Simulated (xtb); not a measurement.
**C3H7NO (SMILES [H]/N=C/CCO) at GFN0-xTB**

What is the energy change on altering one bond length of C3H7NO at GFN0-xTB? 

The results are computed with xtb 6.7.1.

10 further runs of the same task are left out: 10 set aside as unsound or not needed.

## 1. The structure to begin with

C3H7NO has 12 atoms, charge 0, and is taken as a singlet. SMILES: `[H]/N=C/CCO`. The shape is that of a GFN2-xTB optimisation. This is one conformer, not always the lowest.

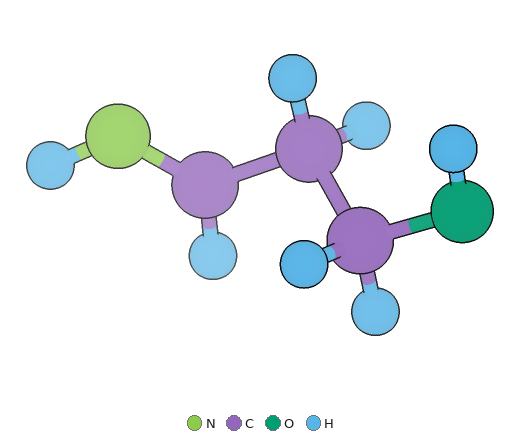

The structure, seen from a chosen angle (nitrogen green, carbon purple, oxygen teal, hydrogen blue).

## 2. Energy and gradient at GFN0-xTB

coord

```
$coord angs
    -2.0353500    -0.4306200     1.0274000  N
    -0.7833600    -0.4778900     1.0181300  C
    -0.0417600    -0.5098200    -0.2746500  C
     0.9144200     0.6862900    -0.3958200  C
     1.6984900     0.6286800    -1.5594800  O
    -2.4732600    -0.4101300     1.9457800  H
    -0.1449700    -0.4902300     1.9139400  H
    -0.7615800    -0.5032500    -1.0952100  H
     0.5488900    -1.4284300    -0.3254300  H
     1.6255700     0.6870700     0.4342600  H
     0.3365200     1.6210300    -0.3612800  H
     1.1164000     0.6272900    -2.3276400  H
$end
```

On the command line:

```
$ xtb --grad --gfn 0 -- coord | tee xtb.out
```

The program printed:

```text
* xtb version 6.7.1
[...]
          :  # basis functions                  34          :
[...]
          :  # electrons                        30          :
[...]
 Zeroth order Hamiltonian       ...        0 min,  0.000 sec ( 15.313%)
[...]
         ::                     SUMMARY                     ::
         :::::::::::::::::::::::::::::::::::::::::::::::::::::
         :: total energy             -16.406798048264 Eh    ::
         :: gradient norm              0.029971384266 Eh/a0 ::
         :: HOMO-LUMO gap              3.688639611247 eV    ::
         ::.................................................::
         :: H0 energy                -16.491084599254 Eh    ::
         :: repulsion energy           0.207866456745 Eh    ::
         :: electrostat energy        -0.097799165605 Eh    ::
         :: -> Gsolv                   0.000000000000 Eh    ::
         ::    -> Gsasa                0.000000000000 Eh    ::
         ::    -> Gshift               0.000000000000 Eh    ::
         :: dispersion energy         -0.002676125856 Eh    ::
         :: short-range corr.         -0.023104614294 Eh    ::
         :: add. restraining           0.000000000000 Eh    ::
         :: total charge              -0.000000000000 e     ::
         :::::::::::::::::::::::::::::::::::::::::::::::::::::
[...]
        15        2.0000           -0.4152293             -11.2990 (HOMO)
        16                         -0.2796743              -7.6103 (LUMO)
[...]
     #   Z          covCN         q      C6AA      α(0)
     1   7          1.778    -0.914    50.771    10.590
     2   6          2.815     0.327    22.659     7.774
     3   6          3.808    -0.218    27.761     7.592
     4   6          3.676     0.073    21.875     6.777
     5   8          1.656    -0.525    23.247     6.522
     6   1          0.860     0.420     0.444     1.044
     7   1          0.923     0.040     2.452     2.449
     8   1          0.924     0.172     1.255     1.752
     9   1          0.924     0.126     1.562     1.955
    10   1          0.924     0.100     1.783     2.088
    11   1          0.923     0.091     1.866     2.136
    12   1          0.805     0.307     0.700     1.314
[...]
     #   Z sym  total        # sym  WBO       # sym  WBO       # sym  WBO
 ---------------------------------------------------------------------------
     1   7      2.921 --     2      1.860     6      0.976
     2   6      3.874 --     1      1.860     3      1.030     7      0.955
     3   6      3.989 --     2      1.030     4      0.976     8      0.972
                             9      0.958
     4   6      3.954 --     5      1.003     3      0.976    10      0.976
                            11      0.973
     5   8      2.071 --     4      1.003    12      0.984
     6   1      0.995 --     1      0.976
     7   1      0.979 --     2      0.955
     8   1      0.985 --     3      0.972
     9   1      0.990 --     3      0.958
    10   1      1.000 --     4      0.976
    11   1      0.992 --     4      0.973
[...]
          | TOTAL ENERGY              -16.406798048264 Eh   |
          | GRADIENT NORM               0.029971384266 Eh/α |
          | HOMO-LUMO GAP               3.688639611247 eV   |
           -------------------------------------------------
[...]
```

Standard error:

```text
normal termination of xtb
```

It took 0.03 s on 1 thread of Arm Neoverse N1, shared host.

## 3. The distorted shape, same level

coord

```
$coord angs
    -2.2705990    -0.4133350     1.3765390  N
    -1.0186090    -0.4606050     1.3672690  C
    -0.2770090    -0.4925350     0.0744890  C
     0.6791710     0.7035750    -0.0466810  C
     1.6984900     0.6286800    -1.5594800  O
    -2.7085090    -0.3928450     2.2949190  H
    -0.3802190    -0.4729450     2.2630790  H
    -0.9968290    -0.4859650    -0.7460710  H
     0.3136410    -1.4111450     0.0237090  H
     1.3903210     0.7043550     0.7833990  H
     0.1012710     1.6383150    -0.0121410  H
     1.1164000     0.6272900    -2.3276400  H
$end
```

On the command line:

```
$ xtb coord --grad --gfn0 -u 0 --parallel 1 > out.txt 2> xtb.err
```

The program printed:

```text
* xtb version 6.7.1
[...]
[WARNING] Please study the warnings concerning your input carefully
-1- prog_main_parseArguments: The use of '--gfn0' is discouraged, please use '--gfn 0' next time
########################################################################
[...]
          :  # basis functions                  34          :
[...]
          :  # electrons                        30          :
[...]
 Zeroth order Hamiltonian       ...        0 min,  0.000 sec ( 14.641%)
[...]
         ::                     SUMMARY                     ::
         :::::::::::::::::::::::::::::::::::::::::::::::::::::
         :: total energy             -16.357762909998 Eh    ::
         :: gradient norm              0.052530093849 Eh/a0 ::
         :: HOMO-LUMO gap              3.488822226345 eV    ::
         ::.................................................::
         :: H0 energy                -16.437606496712 Eh    ::
         :: repulsion energy           0.201285825003 Eh    ::
         :: electrostat energy        -0.107932830495 Eh    ::
         :: -> Gsolv                   0.000000000000 Eh    ::
         ::    -> Gsasa                0.000000000000 Eh    ::
         ::    -> Gshift               0.000000000000 Eh    ::
         :: dispersion energy         -0.002673776435 Eh    ::
         :: short-range corr.         -0.010835631360 Eh    ::
         :: add. restraining           0.000000000000 Eh    ::
         :: total charge              -0.000000000000 e     ::
         :::::::::::::::::::::::::::::::::::::::::::::::::::::
[...]
        15        2.0000           -0.4289005             -11.6710 (HOMO)
        16                         -0.3006886              -8.1822 (LUMO)
[...]
     #   Z          covCN         q      C6AA      α(0)
     1   7          1.778    -0.909    50.494    10.561
     2   6          2.815     0.322    22.740     7.788
     3   6          3.808    -0.183    26.938     7.479
     4   6          3.281    -0.034    29.029     8.653
     5   8          1.261    -0.564    24.843     6.703
     6   1          0.860     0.423     0.439     1.038
     7   1          0.923     0.044     2.392     2.419
     8   1          0.924     0.174     1.239     1.741
     9   1          0.924     0.126     1.563     1.955
    10   1          0.924     0.122     1.600     1.978
    11   1          0.923     0.120     1.617     1.988
    12   1          0.805     0.358     0.569     1.185
[...]
     #   Z sym  total        # sym  WBO       # sym  WBO       # sym  WBO
 ---------------------------------------------------------------------------
     1   7      2.928 --     2      1.870     6      0.974
     2   6      3.874 --     1      1.870     3      1.008     7      0.955
     3   6      3.989 --     4      1.016     2      1.008     8      0.972
                             9      0.956
     4   6      3.913 --     3      1.016    11      0.988    10      0.988
                             5      0.882
     5   8      1.938 --    12      0.991     4      0.882
     6   1      0.994 --     1      0.974
     7   1      0.979 --     2      0.955
     8   1      0.988 --     3      0.972
     9   1      0.990 --     3      0.956
    10   1      0.996 --     4      0.988
    11   1      0.998 --     4      0.988
[...]
          | TOTAL ENERGY              -16.357762909998 Eh   |
          | GRADIENT NORM               0.052530093849 Eh/α |
          | HOMO-LUMO GAP               3.488822226345 eV   |
           -------------------------------------------------
[...]
```

Standard error:

```text
normal termination of xtb
```

It took 0.03 s on 1 thread of Arm Neoverse N1, shared host.

## 4. Results

Level: GFN0-xTB.

```
                                                         quantity         value
                                        first shape: total energy  -16.40680 Eh
                                       first shape: dipole moment        1.69 D
                                         first shape: HOMO energy     -11.30 eV
                                         first shape: LUMO energy      -7.61 eV
                                       first shape: HOMO–LUMO gap       3.69 eV
                                   first shape: dispersion energy  -7.03 kJ/mol
                            first shape: largest force on an atom    1.205 eV/Å
                      first shape: mean polarisability (D4 model)    52.0 bohr³
                                    distorted shape: total energy  -16.35776 Eh
                                   distorted shape: dipole moment        2.19 D
                                     distorted shape: HOMO energy     -11.67 eV
                                     distorted shape: LUMO energy      -8.18 eV
                                   distorted shape: HOMO–LUMO gap       3.49 eV
                               distorted shape: dispersion energy  -7.02 kJ/mol
                        distorted shape: largest force on an atom    1.680 eV/Å
                  distorted shape: mean polarisability (D4 model)    53.5 bohr³
energy change with the C4–O5 bond stretched from 1.404 to 1.826 Å      1.334 eV
```

**Reading.** With the C4–O5 bond stretched from 1.404 to 1.826 Å the energy rises by 1.33 eV (129 kJ/mol). The first shape isn't relaxed at this level, so the change isn't measured from a minimum. The largest force (first shape) is 1.21 eV/Å: the shape isn't a stationary point for this species at this level.
